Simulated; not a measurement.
# KSi3: from a guess to a relaxed structure, part 2 of 2

The task: take a trial cell of KSi3 to zero force and stress.

DFT PBE, scalar-relativistic, plane waves, PAW. The steps go on from the part before.

### 4 Full relaxation

The end of the coarse run is made exact in the group found at a tolerance of 0.06 Å and reduced to its primitive cell.

input.yaml

```yaml
crystal:
  lattice:
    - [4.4329832632, 0.0, 0.0]
    - [0.0, 4.4329832632, 0.0]
    - [0.0, 0.0, 9.2941665722]
  atoms:
    - { symbol: K, position: [0.0, 0.5, 0.0] }
    - { symbol: K, position: [0.5, 0.0, 0.5] }
    - { symbol: Si, position: [0.0, 0.5, 0.3757905585] }
    - { symbol: Si, position: [0.5, 0.0, 0.1242094415] }
    - { symbol: Si, position: [0.0, 0.5, 0.6242094415] }
    - { symbol: Si, position: [0.5, 0.0, 0.8757905585] }
    - { symbol: Si, position: [0.0, 0.0, 0.75] }
    - { symbol: Si, position: [0.0, 0.0, 0.25] }
basis:
  ecutwfc: 420
kpoints:
  mp_grid: { grid: [8, 8, 4] }
hamiltonian:
  xc: pbe
scf:
  occupations: { method: gaussian, width: 0.1 }
output:
  forces: true
  stress: true
  eigenvalues: true
relax:
  adjacent_minimum: "off"
  f_tol: 0.01
  max_steps: 80
  cell: { stress_tol: 0.05 }
```

The run is started by

```console
$ dft run input.yaml --threads 1 --pin off --max-ram 2560MiB --backend cpu --events-out ev --progress --plain --runs-dir out
```

What it wrote:

```text
Warning: RAYON_NUM_THREADS=1 ignored (pool sized by the plan → 1); use --threads N
Engine: dft, x86_64-unknown-linux-gnu
Pseudopotentials: kind: paw
Pseudopotential: K, paw, valence charge 9, recommended cutoff 420 eV (normal), K.paw
Pseudopotential: Si, paw, valence charge 4, recommended cutoff 420 eV (normal), Si.paw
Functional definition: PBE
  parameter kappa = 0.804
  parameter beta = 0.06672455060314922
  exchange = pbe_x(kappa = kappa, mu = beta*pi^2/3)
  correlation = pbe_c(beta = beta)
Crystal: 8 atoms, lattice volume = 182.643 Å³
Basis set: ecut = 420 eV, 3599 PW (Γ), exchange–correlation on 60×60×128 points (8 copies of the dense FFT grid, shifted against one another)
Bands: 29, of which v1, the nominal top of the filled ones, is band 21 counted from 1 (20 counted from 0)
Symmetry: 16 space group operations
Space group: P42/mmc (ITA 131), of the structure as read, at distance tolerance 5.7e-5 Å
k-points: 45 of 256
Non-local potential: K, projectors of the file, l = 0: 3, l = 1: 2, l = 2: 2
Non-local potential: Si, projectors of the file, l = 0: 2, l = 1: 2, l = 2: 2
PAW form: soft (Blöchl's): semilocal exchange-correlation on the pseudo side does not see the compensation charge
PAW one-centre angular grid: K, 110 points (default); XC on 64 Gauss nodes
PAW one-centre angular grid: Si, 110 points (default); XC on 64 Gauss nodes
Initial density: superposition of atomic densities (neutral atoms: chi_scale 0, normalization atom), corrected by the library's trained network
Initial wavefunctions: pseudopotential atomic-orbital guess
Functional: x = pbe(κ = 0.804, μ = 0.2195149727645171), c = pbe(β = 0.06672455060314922)
SCF iter   1: F=—  HF=-6887.820190 eV  |F-HF|=—  |Δ(HF+E_count)|=         —  Δρ=2.55e-3  dr2=3.07e-2  ethr=1.77e-3  ⟨swp⟩=9.5  Hψ=7522  notcnv=0
preconditioner: auto → Kerker (q_TF=auto, 2.135 Å⁻¹)  [metal: Δε(μ)=0.014 eV  Ē_g=9.717 eV  σ=0.100 eV  W_gap=0.08  n_scr=38 (ndim 8)  ℏωp=16.9 eV  f_vac=0.000  D(μ)=3.56/eV (n_scr^D=16)]
SCF iter   2: F=—  HF=-6887.814943 eV  |F-HF|=—  |Δ(HF+E_count)|=   5.25e-3  Δρ=1.55e-3  dr2=1.16e-2  ethr=7.32e-5  ⟨swp⟩=1.1  Hψ=1668  notcnv=0  defer=1
SCF iter   3: F=—  HF=-6887.812834 eV  |F-HF|=—  |Δ(HF+E_count)|=   2.11e-3  Δρ=3.43e-4  dr2=4.13e-4  ethr=2.77e-5  ⟨swp⟩=2.0  Hψ=1610  notcnv=0  defer=1
SCF iter   4: F=—  HF=-6887.812879 eV  |F-HF|=—  |Δ(HF+E_count)|=   4.49e-5  Δρ=1.19e-4  dr2=4.61e-5  ethr=9.83e-7  ⟨swp⟩=2.5  Hψ=2014  notcnv=0  defer=1
SCF iter   5: F=—  HF=-6887.812921 eV  |F-HF|=—  |Δ(HF+E_count)|=   4.20e-5  Δρ=2.81e-5  dr2=1.64e-6  ethr=1.10e-7  ⟨swp⟩=2.4  Hψ=1916  notcnv=0  defer=1
SCF iter   6: F=—  HF=-6887.812923 eV  |F-HF|=—  |Δ(HF+E_count)|=   1.44e-6  Δρ=6.66e-6  dr2=1.17e-7  ethr=3.91e-9  ⟨swp⟩=2.5  Hψ=2041  notcnv=0  defer=1
SCF iter   7: F=-6887.812923 eV  HF=-6887.812923 eV  |F-HF|=2.96e-10  |Δ(HF+E_count)|=   1.04e-7  Δρ=1.98e-6  dr2=1.63e-8  ethr=2.38e-10  ⟨swp⟩=9.9  Hψ=5973  notcnv=0
SCF 1 converged in 7 iterations: F = -6887.812923 eV  dr2 = 1.63e-8
relax step   1: F+E_penalty+E_count = -6887.81292278 eV  Δ(F+E_penalty+E_count) = +0.000e0 eV  max|allowed force component| = 4.381e-3 eV/Å  Δτ_max = 0.0000 Å  P = -0.140 GPa  Ω = 182.643 Å³  (7 SCF iters, dr2 threshold 1.00e-7 eV, accepted)
Crystal: 8 atoms, lattice volume = 182.532 Å³
Basis set: ecut = 420 eV, 3583 PW (Γ), exchange–correlation on 60×60×128 points (8 copies of the dense FFT grid, shifted against one another)
Initial density: handed on by an earlier stage of this run
Initial wavefunctions: those handed on with the density
iter 1 solved again at ethr=9.13e-6 eV; its pass at ethr=3.10e-3 eV (dr2=3.83e-3 eV) is discarded
SCF iter   1: F=—  HF=-6887.830284 eV  |F-HF|=—  |Δ(HF+E_count)|=         —  Δρ=1.10e-3  dr2=3.91e-3  ethr=9.13e-6  ⟨swp⟩=1.3  Hψ=7441  notcnv=0
preconditioner: auto → Kerker (q_TF=auto, 2.136 Å⁻¹)  [metal: Δε(μ)=0.024 eV  Ē_g=9.700 eV  σ=0.100 eV  W_gap=0.13  n_scr=38 (ndim 8)  ℏωp=16.9 eV  f_vac=0.000  D(μ)=4.33/eV (n_scr^D=30)]
SCF iter   2: F=—  HF=-6887.829655 eV  |F-HF|=—  |Δ(HF+E_count)|=   6.28e-4  Δρ=6.64e-4  dr2=1.48e-3  ethr=9.13e-6  ⟨swp⟩=1.0  Hψ=1305  notcnv=0
SCF iter   3: F=—  HF=-6887.829297 eV  |F-HF|=—  |Δ(HF+E_count)|=   3.59e-4  Δρ=1.19e-4  dr2=5.98e-5  ethr=3.52e-6  ⟨swp⟩=2.5  Hψ=1809  notcnv=0
SCF iter   4: F=—  HF=-6887.829342 eV  |F-HF|=—  |Δ(HF+E_count)|=   4.57e-5  Δρ=4.51e-5  dr2=6.63e-6  ethr=1.42e-7  ⟨swp⟩=2.5  Hψ=2035  notcnv=0
SCF iter   5: F=-6887.829344 eV  HF=-6887.829344 eV  |F-HF|=1.23e-7  |Δ(HF+E_count)|=   1.48e-6  Δρ=1.02e-5  dr2=2.96e-7  ethr=1.90e-9  ⟨swp⟩=6.7  Hψ=6002  notcnv=0
SCF 2 converged in 5 iterations: F = -6887.829344 eV  dr2 = 2.96e-7
relax step   2: F+E_penalty+E_count = -6887.82934381 eV  Δ(F+E_penalty+E_count) = -1.642e-2 eV  max|allowed force component| = 8.777e-2 eV/Å  Δτ_max = 0.0130 Å  P = -0.095 GPa  Ω = 182.532 Å³  energy of the carried Pulay correction = +7.343e-6 eV  (5 SCF iters, dr2 threshold 8.00e-7 eV, accepted)
Crystal: 8 atoms, lattice volume = 182.462 Å³
iter 1 solved again at ethr=4.73e-6 eV; its pass at ethr=3.10e-3 eV (dr2=1.99e-3 eV) is discarded
SCF iter   1: F=—  HF=-6887.832182 eV  |F-HF|=—  |Δ(HF+E_count)|=         —  Δρ=8.89e-4  dr2=2.04e-3  ethr=4.73e-6  ⟨swp⟩=1.2  Hψ=7156  notcnv=0
preconditioner: auto → Kerker (q_TF=auto, 2.136 Å⁻¹)  [metal: Δε(μ)=0.012 eV  Ē_g=9.717 eV  σ=0.100 eV  W_gap=0.07  n_scr=38 (ndim 8)  ℏωp=16.9 eV  f_vac=0.000  D(μ)=4.51/eV (n_scr^D=38)]
SCF iter   2: F=—  HF=-6887.831752 eV  |F-HF|=—  |Δ(HF+E_count)|=   4.30e-4  Δρ=5.35e-4  dr2=8.20e-4  ethr=4.73e-6  ⟨swp⟩=1.0  Hψ=1305  notcnv=0
SCF iter   3: F=—  HF=-6887.831499 eV  |F-HF|=—  |Δ(HF+E_count)|=   2.53e-4  Δρ=8.98e-5  dr2=3.51e-5  ethr=1.95e-6  ⟨swp⟩=2.0  Hψ=1835  notcnv=0
SCF iter   4: F=—  HF=-6887.831533 eV  |F-HF|=—  |Δ(HF+E_count)|=   3.39e-5  Δρ=2.42e-5  dr2=2.73e-6  ethr=8.36e-8  ⟨swp⟩=2.4  Hψ=1919  notcnv=0
SCF iter   5: F=-6887.831533 eV  HF=-6887.831533 eV  |F-HF|=7.74e-8  |Δ(HF+E_count)|=   5.36e-7  Δρ=7.82e-6  dr2=1.83e-7  ethr=1.90e-9  ⟨swp⟩=6.3  Hψ=6004  notcnv=0
SCF 3 converged in 5 iterations: F = -6887.831533 eV  dr2 = 1.83e-7
relax step   3: F+E_penalty+E_count = -6887.83153344 eV  Δ(F+E_penalty+E_count) = -2.190e-3 eV  max|allowed force component| = 8.856e-2 eV/Å  Δτ_max = 0.0027 Å  P = +0.111 GPa  Ω = 182.462 Å³  energy of the carried Pulay correction = +1.196e-5 eV  (5 SCF iters, dr2 threshold 8.00e-7 eV, accepted)
Crystal: 8 atoms, lattice volume = 182.653 Å³
iter 1 solved again at ethr=5.06e-7 eV; its pass at ethr=3.10e-3 eV (dr2=2.12e-4 eV) is discarded
SCF iter   1: F=—  HF=-6887.832389 eV  |F-HF|=—  |Δ(HF+E_count)|=         —  Δρ=2.95e-4  dr2=2.74e-4  ethr=5.06e-7  ⟨swp⟩=2.1  Hψ=6839  notcnv=0
preconditioner: auto → Kerker (q_TF=auto, 2.135 Å⁻¹)  [metal: Δε(μ)=0.024 eV  Ē_g=9.712 eV  σ=0.100 eV  W_gap=0.13  n_scr=38 (ndim 8)  ℏωp=16.9 eV  f_vac=0.000  D(μ)=4.51/eV (n_scr^D=38)]
SCF iter   2: F=—  HF=-6887.832367 eV  |F-HF|=—  |Δ(HF+E_count)|=   2.17e-5  Δρ=1.61e-4  dr2=7.97e-5  ethr=5.06e-7  ⟨swp⟩=2.1  Hψ=1646  notcnv=0
SCF iter   3: F=—  HF=-6887.832340 eV  |F-HF|=—  |Δ(HF+E_count)|=   2.76e-5  Δρ=2.43e-5  dr2=2.94e-6  ethr=1.90e-7  ⟨swp⟩=2.0  Hψ=1780  notcnv=0
SCF iter   4: F=-6887.832339 eV  HF=-6887.832339 eV  |F-HF|=7.52e-8  |Δ(HF+E_count)|=   6.11e-7  Δρ=8.97e-6  dr2=3.74e-7  ethr=1.17e-9  ⟨swp⟩=6.5  Hψ=5612  notcnv=0
SCF 4 converged in 4 iterations: F = -6887.832339 eV  dr2 = 3.74e-7
relax step   4: F+E_penalty+E_count = -6887.83233916 eV  Δ(F+E_penalty+E_count) = -8.057e-4 eV  max|allowed force component| = 4.274e-3 eV/Å  Δτ_max = 0.0032 Å  P = -0.008 GPa  Ω = 182.653 Å³  energy of the carried Pulay correction = -5.007e-6 eV  (4 SCF iters, dr2 threshold 4.90e-7 eV, accepted)
Initial wavefunctions: pseudopotential atomic-orbital guess (no wavefunctions were taken with the density)
iter 1 solved again at ethr=1.84e-7 eV; its pass at ethr=3.10e-3 eV (dr2=7.71e-5 eV) is discarded
SCF iter   1: F=—  HF=-6887.832370 eV  |F-HF|=—  |Δ(HF+E_count)|=         —  Δρ=1.66e-5  dr2=4.09e-7  ethr=1.84e-7  ⟨swp⟩=3.0  Hψ=10843  notcnv=0
preconditioner: auto → Kerker (q_TF=auto, 2.135 Å⁻¹)  [metal: Δε(μ)=0.014 eV  Ē_g=9.711 eV  σ=0.100 eV  W_gap=0.08  n_scr=38 (ndim 8)  ℏωp=16.9 eV  f_vac=0.000  D(μ)=4.50/eV (n_scr^D=38)]
SCF iter   2: F=—  HF=-6887.832413 eV  |F-HF|=—  |Δ(HF+E_count)|=   4.33e-5  Δρ=9.86e-6  dr2=2.13e-7  ethr=9.74e-10  ⟨swp⟩=2.0  Hψ=2234  notcnv=0
SCF iter   3: F=—  HF=-6887.832414 eV  |F-HF|=—  |Δ(HF+E_count)|=   2.61e-7  Δρ=3.17e-6  dr2=2.71e-8  ethr=5.07e-10  ⟨swp⟩=2.0  Hψ=1770  notcnv=0
SCF iter   4: F=—  HF=-6887.832414 eV  |F-HF|=—  |Δ(HF+E_count)|=   3.95e-9  Δρ=2.04e-6  dr2=7.46e-9  ethr=6.45e-11  ⟨swp⟩=1.8  Hψ=1806  notcnv=0
SCF iter   5: F=—  HF=-6887.832414 eV  |F-HF|=—  |Δ(HF+E_count)|=   7.56e-9  Δρ=2.31e-7  dr2=8.92e-11  ethr=1.78e-11  ⟨swp⟩=2.0  Hψ=1846  notcnv=0
SCF iter   6: F=-6887.832414 eV  HF=-6887.832414 eV  |F-HF|=5.46e-12  |Δ(HF+E_count)|=  6.91e-11  Δρ=4.95e-8  dr2=5.15e-12  ethr=1.00e-12  ⟨swp⟩=5.8  Hψ=4989  notcnv=0
SCF 5 converged in 6 iterations: F = -6887.832414 eV  dr2 = 5.15e-12
relax step   5: F+E_penalty+E_count = -6887.83241353 eV  Δ(F+E_penalty+E_count) = -7.438e-5 eV  max|allowed force component| = 4.173e-3 eV/Å  Δτ_max = 0.0000 Å  P = -0.008 GPa  Ω = 182.653 Å³  stress off target by 1.95e-2 GPa  SCF on the basis re-selected at this cell (its energy is not comparable with the rows above)  (6 SCF iters)
basis re-selected at this cell: Δ(F+E_penalty+E_count) = -7.438e-5 eV, ΔP = +0.000 GPa vs the last step (what re-selecting the basis moved, of the pressure what is left beyond the Pulay correction that the steps carried, after the strain that the cell walked since its last selection, with what the two solves' SCF thresholds leave and, on support functions, any second-order correction that the steps lacked; it is no measure of the basis error at this ecutwfc). This SCF's stress stands 1.95e-2 GPa from its target on what of the cell is left free (relax.cell.stress_tol is 5.00e-2 GPa) and its largest allowed force component is 4.17e-3 eV/Å (relax.f_tol is 1.00e-2 eV/Å): within both
SCF converged after 6 iterations
Free energy (F): -6887.832414 eV
Harris-Foulkes:  -6887.832414 eV  (|F-HF|=5.46e-12)
Internal energy: -6887.809890 eV  (E = F + TS)
E sigma→0 (E₀):  -6887.821152 eV
Entropy (-TS):   -0.022524 eV (-2.815 meV/atom)
Fermi energy:    6.198235 eV
--- Per-component energies (eV) ---
  E_band       = -151.103212
  E_kinetic    = 745.065910
  E_local      = -1312.791292  (includes V_loc(G=0)·N_el)
  E_nonlocal   = 179.920276
  E_hartree    = 457.393601
  E_xc         = -598.928777
  E_vxc        = -606.898867  (∫ρ·V_xc dr)
  E_paw        = -4638.668973  (= ΣΔE_a)
  E_vpaw       = -71.186514  (= ΣTr[D̂ρ^β])
  E_aug_tail   = 0.000034  (compensation charges beyond the density's cutoff)
  E_ewald      = -1719.800669
  E_smearing   = -0.022524  (= −TS)
  E_closure    = -0.000000  (closes the sum)
  Σ components = -6887.832414   (vs F -6887.832414, Δ=0.00e0)
--- Forces (eV/Å), atoms counted from 1 ---
  atom   1  K      0.00000000    -0.00000000    -0.00000000
  atom   2  K      0.00000000     0.00000000     0.00000000
  atom   3  Si     0.00000000    -0.00000000     0.00417267
  atom   4  Si     0.00000000    -0.00000000    -0.00417267
  atom   5  Si    -0.00000000     0.00000000    -0.00417267
  atom   6  Si    -0.00000000     0.00000000     0.00417267
  atom   7  Si     0.00000000    -0.00000000     0.00000000
  atom   8  Si    -0.00000000     0.00000000    -0.00000000
  max |Σ_I F_I| component: 1.73e-18 eV/Å
--- Stress (GPa, compression-positive) ---
       -0.002003      -0.000000       0.000000
       -0.000000      -0.002003       0.000000
        0.000000       0.000000      -0.019479
  P = ⅓ Tr σ = -0.0078 GPa (-0.078 kbar)
--- Band table (eV; the first three rows and the last of 45) ---
  k-point 0: bands = ["-24.0532", "-24.0519", "-7.8640", "-7.7147", "-7.6590", "-7.6590", "-7.5440", "-7.5440", "-4.8313", "-3.4827", "-2.8784", "0.4843", "0.6618", "2.7353", "2.7353", "3.1867", "3.1867", "4.8890", "4.9919", "5.2840", "5.2921", "5.7614", "5.7614", "6.5770", "8.0882", "8.0882", "9.3516", "9.3516", "9.4919"]
  k-point 1: bands = ["-24.0530", "-24.0521", "-7.8447", "-7.7395", "-7.6589", "-7.6589", "-7.5441", "-7.5441", "-4.7098", "-3.8870", "-2.3622", "-0.5362", "1.7597", "2.7282", "2.7282", "3.1846", "3.1846", "4.0580", "5.1000", "5.3478", "5.9157", "5.9284", "5.9284", "6.4117", "7.5108", "7.5108", "8.9305", "9.8960", "10.0102"]
  k-point 2: bands = ["-24.0525", "-24.0525", "-7.7948", "-7.7948", "-7.6587", "-7.6587", "-7.5442", "-7.5442", "-4.3730", "-4.3730", "-1.5202", "-1.5202", "2.7212", "2.7212", "2.9452", "2.9452", "3.1825", "3.1825", "5.3337", "5.3337", "6.1969", "6.1969", "6.2104", "6.2104", "6.9985", "6.9985", "9.0468", "9.0468", "10.5604"]
  k-point 44: bands = ["-24.0451", "-24.0451", "-7.7963", "-7.7963", "-7.7173", "-7.7173", "-7.6162", "-7.6162", "-2.8243", "-2.8243", "-2.1260", "-2.1260", "-0.5438", "-0.5438", "2.9930", "2.9930", "3.0547", "3.0547", "3.8398", "3.8398", "6.5491", "6.5491", "7.2500", "7.2500", "9.4403", "9.4403", "11.0089", "11.0089", "11.5172"]
--- Relaxed structure (4 steps of the walk, 4 accepted, 1 SCFs on fresh bases) ---
  F+E_penalty+E_count = -6887.83241353 eV   max|allowed force component| = 4.173e-3 eV/Å   (the final SCF, on the basis selected at the relaxed cell)
  cell:  # Å, volume = 182.6528 Å³
    - [4.479738350343634, 3.291676098229274e-35, -2.676838027024306e-33]
    - [1.8339338261563099e-34, 4.479738350343634, -1.046282759794305e-34]
    - [-5.6122428244865356e-33, -2.193630265170407e-34, 9.101670752554538]
  atoms:
    - { symbol: K, position: [5.928274007330222e-34, 0.49999999999999994, -2.3330810009979515e-20] }
    - { symbol: K, position: [0.49999999999999994, 2.6517004036097863e-37, 0.4999999999999999] }
    - { symbol: Si, position: [-8.832575391387875e-34, 0.49999999999999994, 0.3743294773026393] }
    - { symbol: Si, position: [0.49999999999999994, 9.174883396489866e-36, 0.12567052269736062] }
    - { symbol: Si, position: [-5.779381029667544e-35, 0.49999999999999994, 0.6256705226973606] }
    - { symbol: Si, position: [0.49999999999999994, 9.17488339648986e-36, 0.8743294773026392] }
    - { symbol: Si, position: [-6.361614887288134e-34, -1.3905516916529728e-35, 0.7499999999999999] }
    - { symbol: Si, position: [1.2863000902850539e-33, -1.390551691652973e-35, 0.24999999999999994] }
```

It took 19 s on 1 thread of AMD EPYC 9R45 (Zen 5), shared host; peak memory 0.54 GiB.

Step by step:

| step | energy from step 1 (eV/cell) | largest force component (eV/Å) | pressure (GPa) | volume (Å³) |
| --- | --- | --- | --- | --- |
| 1 | 0.0000 | 0.0044 | -0.14 | 182.64 |
| 2 | -0.0164 | 0.0878 | -0.09 | 182.53 |
| 3 | -0.0186 | 0.0886 | 0.11 | 182.46 |
| 4 | -0.0194 | 0.0043 | -0.01 | 182.65 |
| 5 | -0.0195 | 0.0042 | -0.01 | 182.65 |

Step 1 is the start. Step 5 repeats the geometry before it on a plane-wave basis chosen anew for that cell, so its energy need not be comparable with the rows above.

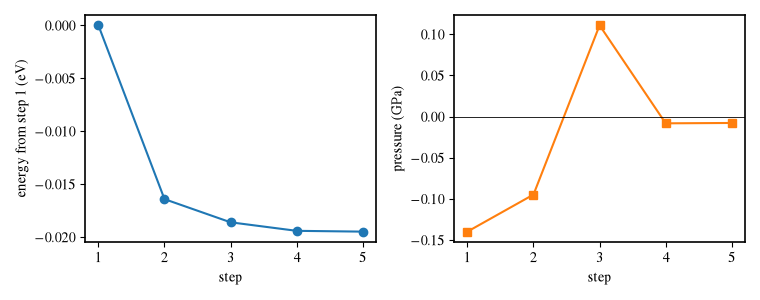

Energy and pressure along the relaxation.

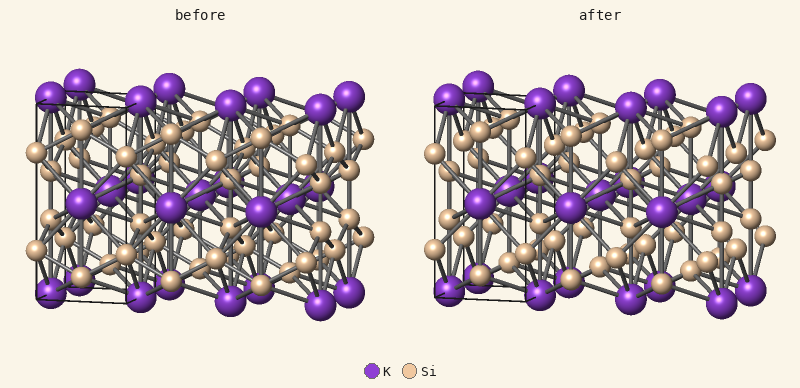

The structure before (left) and after (right) the relaxation, drawn at the same scale.

|  | before | after | change |
| --- | --- | --- | --- |
| a (Å) | 4.433 | 4.480 | +1.1 % |
| b (Å) | 4.433 | 4.480 | +1.1 % |
| c (Å) | 9.294 | 9.102 | -2.1 % |
| volume (Å³/atom) | 22.83 | 22.83 | 0.0 % |
| shortest distance (Å) | 2.309 | 2.288 | -0.9 % |
| space group (0.01 Å) | P4_2/mmc | P4_2/mmc | same |

Forces and stress were held to the start's 16 operations: a distortion of lower symmetry was not tested.

### 5 Changing settings: mp_grid.shift [0.5, 0.5, 0.5]

Changes to input.yaml since step 4:

```diff
@@ -17,3 +17,3 @@
 kpoints:
-  mp_grid: { grid: [8, 8, 4] }
+  mp_grid: { grid: [8, 8, 4], shift: [0.5, 0.5, 0.5] }
 hamiltonian:
@@ -24,4 +24,4 @@
   forces: true
+  eigenvalues: true
   stress: true
-  eigenvalues: true
 relax:
```

The run is started by

```console
$ dft run input.yaml --threads 1 --pin off --max-ram 2560MiB --backend cpu --events-out ev --progress --plain --runs-dir out
```

What it wrote, cut to the lines that bear on the results:

```text
Warning: RAYON_NUM_THREADS=1 ignored (pool sized by the plan → 1); use --threads N
[...]
[... 4 set-up lines as earlier in the session ...]
[...]
Crystal: 8 atoms, lattice volume = 182.643 Å³
Basis set: ecut = 420 eV, 3599 PW (Γ), exchange–correlation on 60×60×128 points (8 copies of the dense FFT grid, shifted against one another)
Bands: 29, of which v1, the nominal top of the filled ones, is band 21 counted from 1 (20 counted from 0)
[... 2 set-up lines as earlier in the session ...]
k-points: 20 of 256
[...]
SCF iter   1: F=—  HF=-6887.870819 eV  |F-HF|=—  |Δ(HF+E_count)|=         —  Δρ=2.43e-3  dr2=2.66e-2  ethr=1.77e-3  ⟨swp⟩=9.4  Hψ=3329  notcnv=0
[...]
  F+E_penalty+E_count = -6887.90210790 eV   max|allowed force component| = 2.316e-3 eV/Å   (the final SCF, on the basis selected at the relaxed cell)
  cell:  # Å, volume = 183.5672 Å³
    - [4.496058569770406, -9.404788852083641e-35, 3.931201740170962e-33]
    - [5.642873311250185e-35, 4.496058569770406, 1.880957770416728e-35]
    - [8.242134389584092e-33, 3.9436049710928665e-35, 9.080947954649758]
  atoms:
    - { symbol: K, position: [8.231408392885504e-34, 0.5, 4.666162001995907e-20] }
    - { symbol: K, position: [0.5, 2.995360775917617e-35, 0.5] }
    - { symbol: Si, position: [1.6373719652209703e-34, 0.5, 0.3741306095254137] }
    - { symbol: Si, position: [0.5, -5.9398089040859166e-37, 0.12586939047458626] }
    - { symbol: Si, position: [-9.441220185028435e-34, 0.5, 0.6258693904745862] }
    - { symbol: Si, position: [0.5, -5.939808904085913e-37, 0.8741306095254134] }
    - { symbol: Si, position: [2.2347470321461848e-34, -1.9516514970568042e-36, 0.75] }
    - { symbol: Si, position: [-7.974935929848367e-34, -1.9516514970568042e-36, 0.25] }
```

Wall time 9 s (1 thread of AMD EPYC 9R45 (Zen 5), shared host); peak memory 0.49 GiB.

| run | ending | energy change | pressure (GPa) | gap (eV) | force (eV/Å) | cycles | time |
| --- | --- | --- | --- | --- | --- | --- | --- |
| step 4 | converged | 0 | 0.0 | 0.00 | 0.00 | - | 19 s |
| variant | converged | -8.7 meV/atom | 0.0 | 0.00 | 0.00 | - | 9 s |

Changing the k-point mesh moves the energy by -8.7 meV/atom, and the final volume goes from 182.65 to 183.57 Å³. Sampling errors of the energy have no fixed sign. Cost: 9 s against 19 s.

### 6 Results

What follows sums up all 2 parts. Changes of volume or cell count from the first structure of part 1.

| quantity | value |
| --- | --- |
| symmetry at the end (tolerance 0.05 Å) | space group P4_2/mmc (No. 131) |
| conventional cell | a = 4.480 Å, b = 4.480 Å, c = 9.102 Å, α = 90.00°, β = 90.00°, γ = 90.00° |
| volume | 22.83 Å³/atom |
| energy over the elements | +0.33 eV/atom |
| gap on the mesh | none (metal) |

What this shows: The space group P4_2/mmc (No. 131) is kept, and the volume per atom grows by 61.4 % from the first guess. The formation energy is positive, so the separate elements lie lower. No finished test with a distortion of lower symmetry is shown, so the end may be a saddle point.
